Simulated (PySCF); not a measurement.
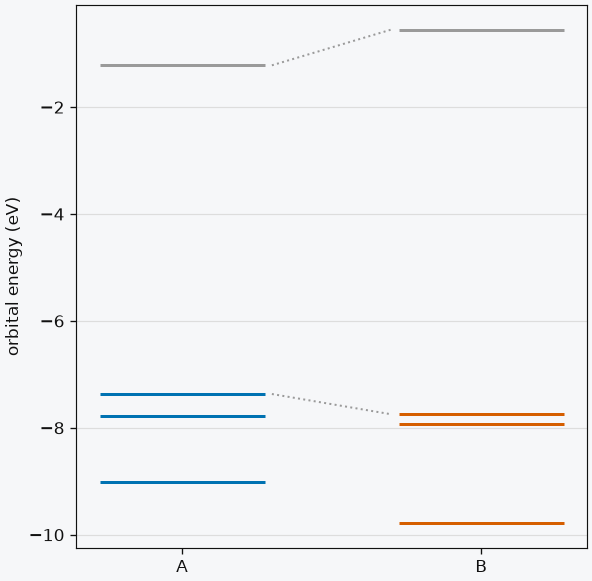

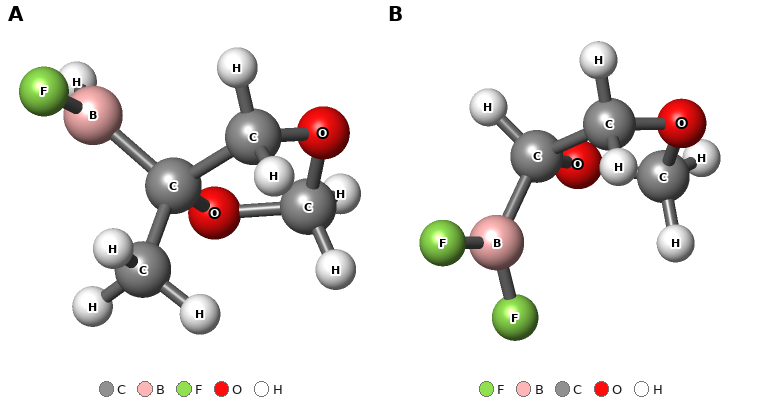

Related molecules: A is C₄H₈BFO₂, SMILES C[C@@]1(BF)COCO1; B is C₃H₅BF₂O₂, SMILES FB(F)[C@H]1COCO1. Frontier orbital energies, B3LYP/def2-SVPD in PySCF 2.14.0, at a GFN2-xTB geometry (no frequency check); drawn are at most three filled levels and, in grey, the LUMO with any level within 0.03 eV of it; dotted lines join the HOMOs and the LUMOs.

> What does the change do to the frontier levels?

From A to B the HOMO falls by 0.38 eV and the LUMO rises by 0.67 eV, so the separation goes from 6.15 to 7.20 eV.

Limits of at least one run: one conformer of a flexible molecule; the tight-binding geometry is rougher than a DFT one and adds to the error.

Time and hardware: of two timed runs behind this (TDDFT B3LYP/def2-SVPD; inputs of 13 to 16 atoms), the shorter took 65 s of wall time and the longer 95 s, on one thread of Arm Neoverse N1. The hosts were shared, so the times are rough.
